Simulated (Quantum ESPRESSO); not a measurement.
# Band extrema and thermoelectric coefficients of Ag3SF (invented, antiperovskite type), part 5 of 7

Aim: where do the bands of Ag3SF (invented, antiperovskite type) have their extrema, how heavy are electrons and holes, and what Seebeck coefficient follows?

Quantum ESPRESSO 7.5; DFT PBEsol, scalar-relativistic, plane waves, GBRV ultrasoft pseudopotentials.

So far, gap on the ground-state mesh (eV): step 3 (relaxation) 1.63. The relaxed cell has a = 4.643 Å (conventional setting).

**6. Bands along a path**

The levels are followed along a path through the zone.

A path through the symmetry points, for the eye.

bands.in

```
&control
  verbosity = 'high'
   calculation = 'bands'
   prefix = 'x'
   outdir = './tmp'
   pseudo_dir = './pseudo'
/
&system
  nbnd = 46
   ibrav = 0
   nat = 5
   ntyp = 3
   ecutwfc = 45.0
   ecutrho = 270.0
   occupations = 'smearing'
   smearing = 'mv'
   degauss = 0.02
/
&electrons
  diago_full_acc = .true.
  diago_thr_init = 1.0d-9
   conv_thr = 1.0d-12
   mixing_beta = 0.7
   electron_maxstep = 100
/
ATOMIC_SPECIES
 F      18.9984  F.upf
 S      32.0600  S.upf
 Ag    107.8682  Ag.upf
CELL_PARAMETERS angstrom
     4.643419268    0.000000000    0.000000000
     0.000000000    4.643419268    0.000000000
     0.000000000    0.000000000    4.643419268
ATOMIC_POSITIONS crystal
 F      0.000000000   0.000000000   0.000000000
 S      0.500000000   0.500000000   0.500000000
 Ag     0.500000000   0.500000000   0.000000000
 Ag     0.500000000   0.000000000   0.500000000
 Ag     0.000000000   0.500000000   0.500000000
K_POINTS crystal
 50
   0.000000000  0.000000000  0.000000000 1
   0.000000000  0.062500000  0.000000000 1
   0.000000000  0.125000000  0.000000000 1
   0.000000000  0.187500000  0.000000000 1
   0.000000000  0.250000000  0.000000000 1
   0.000000000  0.312500000  0.000000000 1
   0.000000000  0.375000000  0.000000000 1
   0.000000000  0.437500000  0.000000000 1
      [... 42 more points cut here ...]
```

Started as:

```bash
$ OMP_NUM_THREADS=1 mpirun -n 4 pw.x -nk 4 -in bands.in > bands.out
```

Log:

```text
[banner, memory and clock lines left out]
Program PWSCF v.7.5

     Atomic positions and unit cell read from directory:
     ./tmp/x.save/

     Message from routine setup:
     using ibrav=0 with symmetry is DISCOURAGED, use correct ibrav instead

     G-vector sticks info

     bravais-lattice index     =            0
     lattice parameter (alat)  =       8.7748  a.u.
     unit-cell volume          =     675.6321 (a.u.)^3
     number of atoms/cell      =            5
     number of atomic types    =            3
     number of electrons       =        70.00
     number of Kohn-Sham states=           46
     kinetic-energy cutoff     =      45.0000  Ry
     charge density cutoff     =     270.0000  Ry
     Exchange-correlation= SLA  PW   PSX  PSC
                           (   1   4  10   8   0   0   0)

     celldm(1)=   8.774791  celldm(2)=   0.000000  celldm(3)=   0.000000
     celldm(4)=   0.000000  celldm(5)=   0.000000  celldm(6)=   0.000000

     crystal axes: (cart. coord. in units of alat)
               a(1) = (   1.000000   0.000000   0.000000 )
               a(2) = (   0.000000   1.000000   0.000000 )
               a(3) = (   0.000000   0.000000   1.000000 )

     reciprocal axes: (cart. coord. in units 2 pi/alat)
               b(1) = (  1.000000  0.000000  0.000000 )
               b(2) = (  0.000000  1.000000  0.000000 )
               b(3) = (  0.000000  0.000000  1.000000 )

     PseudoPot. # 1 for F  read from file:
     ./pseudo/F.upf
     Pseudo is Ultrasoft, Zval =  7.0
     Using radial grid of  799 points,  4 beta functions with:
                l(1) =   0
                l(2) =   0
                l(3) =   1
                l(4) =   1
     Q(r) pseudized with  8 coefficients,  rinner =    0.950   0.950   0.950

     PseudoPot. # 2 for S  read from file:
     ./pseudo/S.upf
     Pseudo is Ultrasoft + core correction, Zval =  6.0
     Using radial grid of  907 points,  6 beta functions with:
                l(1) =   0
                l(2) =   0
                l(3) =   1
                l(4) =   1
                l(5) =   2
                l(6) =   2
     Q(r) pseudized with  8 coefficients,  rinner =    1.300   1.300   1.300
                                                       1.300   1.300

     PseudoPot. # 3 for Ag read from file:
     ./pseudo/Ag.upf
     Pseudo is Ultrasoft + core correction, Zval = 19.0
     Using radial grid of  887 points,  6 beta functions with:
                l(1) =   0
                l(2) =   0
                l(3) =   1
                l(4) =   1
                l(5) =   2
                l(6) =   2
     Q(r) pseudized with  6 coefficients,  rinner =    1.300   1.300   1.300
                                                       1.300   1.300

     atomic species   valence    mass     pseudopotential
     F                 7.00    18.99840     F ( 1.00)
     S                 6.00    32.06000     S ( 1.00)
     Ag               19.00   107.86820     Ag( 1.00)

     48 Sym. Ops., with inversion, found

   Cartesian axes

     site n.     atom                  positions (alat units)
         1        F      tau(   1) = (   0.0000000   0.0000000   0.0000000  )
         2        S      tau(   2) = (   0.5000000   0.5000000   0.5000000  )
         3        Ag     tau(   3) = (   0.5000000   0.5000000   0.0000000  )
         4        Ag     tau(   4) = (   0.5000000   0.0000000   0.5000000  )
         5        Ag     tau(   5) = (   0.0000000   0.5000000   0.5000000  )

   Crystallographic axes

     site n.     atom                  positions (cryst. coord.)
         1        F      tau(   1) = (  0.0000000  0.0000000  0.0000000  )
         2        S      tau(   2) = (  0.5000000  0.5000000  0.5000000  )
         3        Ag     tau(   3) = (  0.5000000  0.5000000  0.0000000  )
         4        Ag     tau(   4) = (  0.5000000  0.0000000  0.5000000  )
         5        Ag     tau(   5) = (  0.0000000  0.5000000  0.5000000  )

     number of k points=    50  Marzari-Vanderbilt smearing, width (Ry)=  0.0200
                       cart. coord. in units 2pi/alat
        k(    1) = (   0.0000000   0.0000000   0.0000000), wk =   0.0400000
        k(    2) = (   0.0000000   0.0625000   0.0000000), wk =   0.0400000
        k(    3) = (   0.0000000   0.1250000   0.0000000), wk =   0.0400000
        k(    4) = (   0.0000000   0.1875000   0.0000000), wk =   0.0400000
        k(    5) = (   0.0000000   0.2500000   0.0000000), wk =   0.0400000
        k(    6) = (   0.0000000   0.3125000   0.0000000), wk =   0.0400000
        [...]

                       cryst. coord.
        k(    1) = (   0.0000000   0.0000000   0.0000000), wk =   0.0400000
        k(    2) = (   0.0000000   0.0625000   0.0000000), wk =   0.0400000
        k(    3) = (   0.0000000   0.1250000   0.0000000), wk =   0.0400000
        k(    4) = (   0.0000000   0.1875000   0.0000000), wk =   0.0400000
        k(    5) = (   0.0000000   0.2500000   0.0000000), wk =   0.0400000
        k(    6) = (   0.0000000   0.3125000   0.0000000), wk =   0.0400000
        [...]

     Dense  grid:    50685 G-vectors     FFT dimensions: (  45,  45,  45)

     Smooth grid:    27609 G-vectors     FFT dimensions: (  40,  40,  40)

     Dynamical RAM for                 wfc:       2.42 MB

     Dynamical RAM for     wfc (w. buffer):       2.42 MB

     Dynamical RAM for           str. fact:       2.32 MB

     Dynamical RAM for           local pot:       0.00 MB

     Dynamical RAM for          nlocal pot:       4.20 MB

     Dynamical RAM for                qrad:       3.96 MB

     Dynamical RAM for          rho,v,vnew:       4.41 MB

     Dynamical RAM for           G-vectors:       3.11 MB

     Dynamical RAM for          h,s,v(r/c):       0.39 MB

     Dynamical RAM for          <psi|beta>:       0.06 MB

     Dynamical RAM for                 psi:       4.83 MB

     Dynamical RAM for                hpsi:       4.83 MB

     Dynamical RAM for                spsi:       4.83 MB

     Dynamical RAM for      wfcinit/wfcrot:       4.88 MB

     Dynamical RAM for           addusdens:      37.12 MB

     The potential is recalculated from file :
     ./tmp/x.save/charge-density

     Starting wfcs are   47 randomized atomic wfcs

     Band Structure Calculation
     Davidson diagonalization with overlap

     Computing kpt #:     1  of    13 on this pool

     Computing kpt #:     2  of    13 on this pool

     Computing kpt #:     3  of    13 on this pool

     Computing kpt #:     4  of    13 on this pool

     Computing kpt #:     5  of    13 on this pool

     Computing kpt #:     6  of    13 on this pool

     Computing kpt #:     7  of    13 on this pool

     Computing kpt #:     8  of    13 on this pool

     Computing kpt #:     9  of    13 on this pool

     Computing kpt #:    10  of    13 on this pool

     Computing kpt #:    11  of    13 on this pool

     Computing kpt #:    12  of    13 on this pool

     Computing kpt #:    13  of    13 on this pool

     ethr =  1.00E-09,  avg # of iterations = 31.0

     End of band structure calculation

          k = 0.0000 0.0000 0.0000 (  3407 PWs)   bands (ev):

   -82.5468 -82.5443 -82.5443 -46.2637 -46.2637 -46.2637 -45.9789 -45.9789
   -45.9789 -45.9766 -45.9766 -45.9766 -10.9273  -6.2963   3.8470   3.8470
     3.8470   4.3383   4.3383   4.3383   4.5146   4.5146   4.7661   4.7661
     5.0517   5.4166   5.4166   5.4166   5.6761   5.6761   5.6761   5.8580
     7.3088   7.3088   7.3088   9.7714  11.8813  11.8813  15.9186  15.9186
    15.9186  18.1026  18.1026  18.1026  19.5420  19.5420

          k = 0.0000 0.0625 0.0000 (  3419 PWs)   bands (ev):

   -82.5468 -82.5443 -82.5443 -46.2637 -46.2637 -46.2637 -45.9790 -45.9790
   -45.9790 -45.9766 -45.9766 -45.9766 -10.9271  -6.2842   3.8079   3.8079
     3.8491   3.9100   4.3583   4.3583   4.5152   4.7667   4.7763   4.8656
     5.0816   5.4140   5.4155   5.4155   5.6761   5.7064   5.7064   5.8504
     7.3096   7.3149   7.3149   9.8387  11.8906  11.8982  15.9043  15.9043
    15.9181  17.9118  17.9118  17.9198  19.5448  19.7749

          k = 0.0000 0.1250 0.0000 (  3451 PWs)   bands (ev):

   -82.5467 -82.5444 -82.5443 -46.2639 -46.2637 -46.2637 -45.9793 -45.9790
   -45.9790 -45.9768 -45.9768 -45.9768 -10.9266  -6.2495   3.3853   3.7139
     3.7139   3.8551   4.3990   4.3990   4.5167   4.7655   4.8061   5.0191
     5.3205   5.4068   5.4101   5.4101   5.6761   5.7940   5.7940   5.8277
     7.3118   7.3322   7.3322  10.0171  11.9180  11.9642  15.8577  15.8577
    15.9253  17.4915  17.5389  17.5389  19.5528  20.2790

          k = 0.0000 0.1875 0.0000 (  3451 PWs)   bands (ev):

   -82.5466 -82.5445 -82.5443 -46.2639 -46.2637 -46.2637 -45.9794 -45.9789
   -45.9789 -45.9769 -45.9769 -45.9768 -10.9258  -6.1962   2.8740   3.6010
     3.6010   3.8643   4.4363   4.4363   4.5188   4.7566   4.8537   5.0621
     5.3959   5.3993   5.3993   5.5988   5.6762   5.7910   5.9265   5.9265
     7.3144   7.3573   7.3573  10.2372  11.9620  12.1207  15.7691  15.7691
    15.9645  16.9875  17.1749  17.1749  19.5654  20.8745

     [... levels at further points cut ...]
          k = 0.5000 0.5000 0.0000 (  3468 PWs)   bands (ev):

   -82.5451 -82.5451 -82.5451 -46.2760 -46.2634 -46.2517 -45.9877 -45.9783
   -45.9783 -45.9783 -45.9783 -45.9689 -10.9196  -5.5651   1.2052   1.2052
     2.7434   4.6195   4.6195   4.7329   4.7329   4.9268   5.1211   5.1216
     5.1650   5.1650   5.2702   5.3113   5.5886   6.6087   6.6087   7.2747
     7.5786   8.1450   8.1450  10.5768  10.7452  14.5998  14.5998  14.9010
    14.9010  17.3552  17.6927  18.5022  18.5022  19.9357

     XML data file, pseudopotentials, collected wavefunctions
```

Elapsed: 24 s, on 4 MPI ranks of Arm Neoverse V1, shared host; peak memory 0.09 GiB; 94 s of CPU time.

Electronic bands along the path, in eV, zero at the Fermi or highest occupied level of the dense run; v1 is the highest filled band, c1 the lowest empty one:

```
    point     v4     v3     v2     v1    c1    c2    c3    c4
        Γ  -3.39  -1.94  -1.94  -1.94  0.52  2.63  2.63  6.67
        X  -2.77  -1.94  -1.80  -1.80  1.29  2.95  4.21  5.88
        M  -1.98  -1.67  -1.11  -1.11  1.32  1.49  5.35  5.35
        Γ  -3.39  -1.94  -1.94  -1.94  0.52  2.63  2.63  6.67
        R  -2.35  -1.14  -1.14  -1.14  2.22  2.22  2.22  6.71
        X  -2.77  -1.94  -1.80  -1.80  1.29  2.95  4.21  5.88
jump to R  -2.35  -1.14  -1.14  -1.14  2.22  2.22  2.22  6.71
        M  -1.98  -1.67  -1.11  -1.11  1.32  1.49  5.35  5.35
```

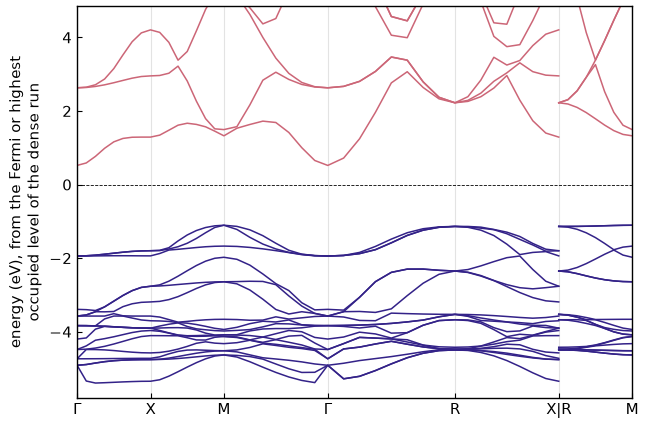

Electronic bands along the path; lines of filled and empty bands in two colours.

On this path the gap is indirect, 1.63 eV, with the valence top at M and the conduction bottom at Γ. The least direct gap is 2.43 eV.

(Part 5 of 7 ends here.)

[Launcher and loader lines and one remark on files are left out of these logs.]

[Logs are printed without paths, hosts, clocks, repeated set-up lines and the standing remarks that a program may print on its own settings, such as how far it seeks lower states.]

[Hosts, paths, dates, database ids (printed as entryN), source tags and the programs' standing remarks are cut or masked in the printed files.]
